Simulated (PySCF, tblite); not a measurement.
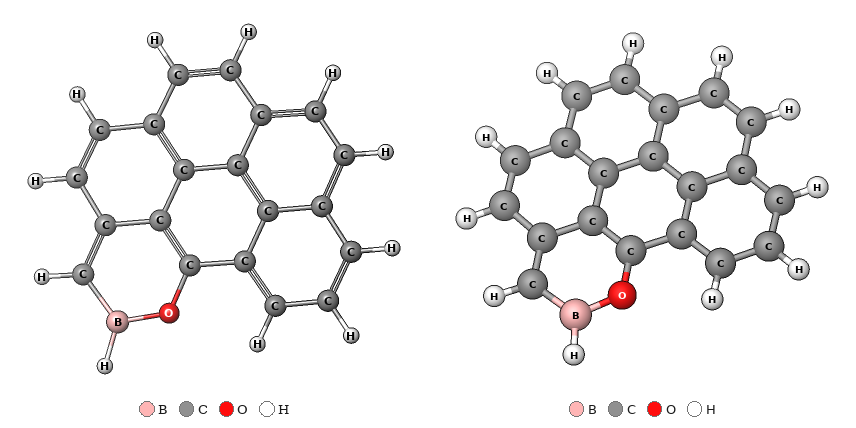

Both panels show the same species.

The geometry was computed by an optimisation with GFN2-xTB.

What is the molecular formula?

Answer. C₂₀H₁₁BO, 33 atoms: 20 carbon, 11 hydrogen, 1 boron and 1 oxygen.

Count the bonded pairs by element.

Answer. 24 C–C, 10 C–H, 1 C–B, 1 C–O, 1 B–O, 1 B–H.

What is its SMILES?

Answer. B1C=c2ccc3ccc4ccc5cccc6c(c2c3c4c56)O1

Give the symmetry (Schoenflies symbol).

Answer. Cs.

More results for the same structure follow; atom numbers are the same in all pictures, views and colours differ.

## Electronic properties

Level of theory: CAM-B3LYP/def2-SVP, gas phase (PySCF 2.14.0). Excitations: vertical, Tamm–Dancoff approximation.

Give the mean static polarisability at this level.

Answer. 246.0 bohr³.

Give the HOMO energy (Kohn–Sham orbital) at this level.

Answer. −6.58 eV.

Estimate the dipole moment.

Answer. 2.81 D.

What is the lowest vertical singlet excitation?

Answer. 3.38 eV.

## Ring current

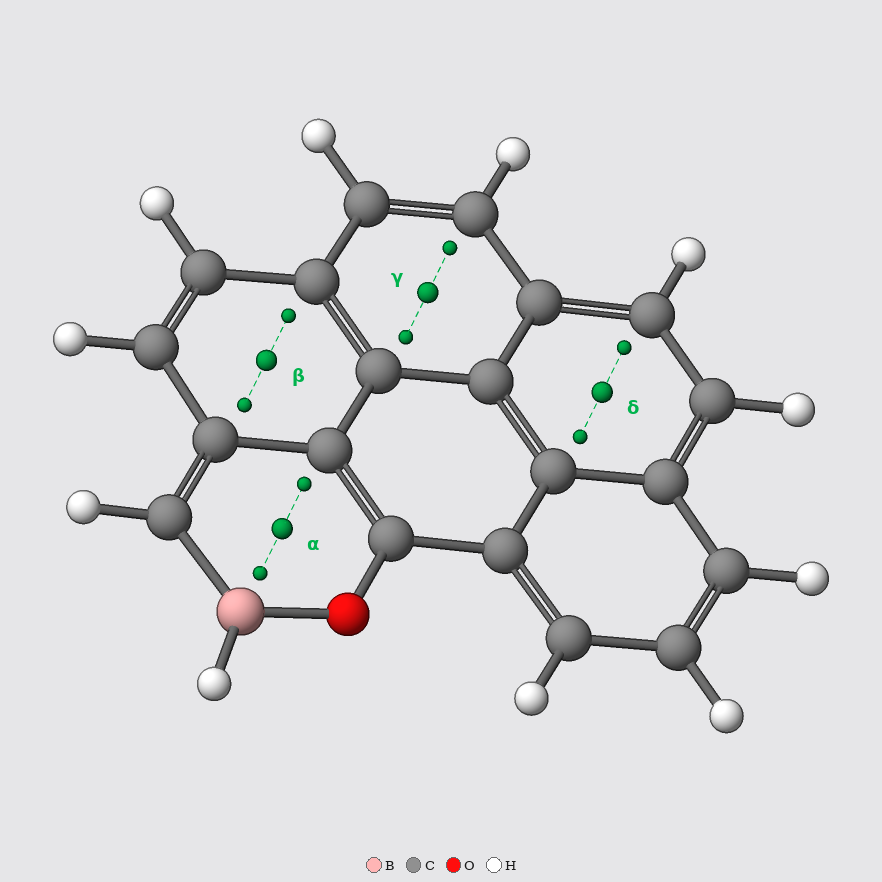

The small points mark where nucleus-independent chemical shifts (NICS) were computed: at the centre of each lettered ring and 1 Å above and below it. Properties computed with GIAO KT3/pcSseg-1 NMR shielding, non-relativistic, gas phase (PySCF 2.14.0).

Give NICS(0), NICS(1) and the out-of-plane component NICS(1)zz for each ring (means of the two sides).

```tsv
ring	members	NICS(0)	NICS(1)	NICS(1)zz
α	C4BO	−4.1	−7.0	−15.9
β	C6	0.1	−4.0	−5.0
γ	C6	−10.5	−12.9	−31.5
δ	C6	−4.1	−7.7	−16.0
```

Values in ppm.

What do the values say about the ring currents?

Answer. Ring α: diatropic, as in an aromatic ring. Ring β: weak, as in a non-aromatic ring. Ring γ: diatropic, as in an aromatic ring. Ring δ: diatropic, as in an aromatic ring. NICS is one index among several.

## NMR shielding

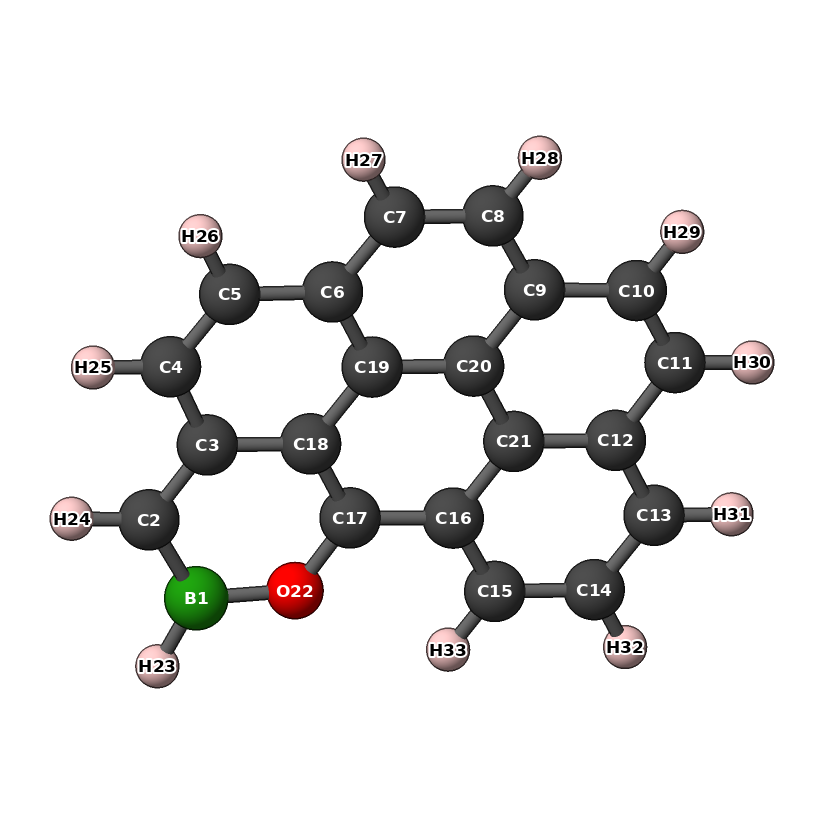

Properties computed with GIAO KT3/pcSseg-1 NMR shielding, non-relativistic, gas phase (PySCF 2.14.0). Principal shieldings σ11 ≤ σ22 ≤ σ33, span Ω = σ33 − σ11, skew κ = 3(σiso − σ22)/Ω.

Give the shielding tensors of the B atoms.

```tsv
atom	σ11	σ22	σ33	σiso	Ω	κ
B1	29.8	75.8	108.4	71.4	78.6	−0.17
```

Shieldings and span in ppm.

The geometry is semi-empirical. Around B such bond lengths and angles can be off by a tenth of an ångström or more and by several degrees, and values that hang on the shape move with them.

Timing (inputs of 33 atoms): wall time, on one thread of Arm Neoverse V1: KT3/pcSseg-1 NMR shielding in PySCF, 49 s. The hosts were shared with other jobs.
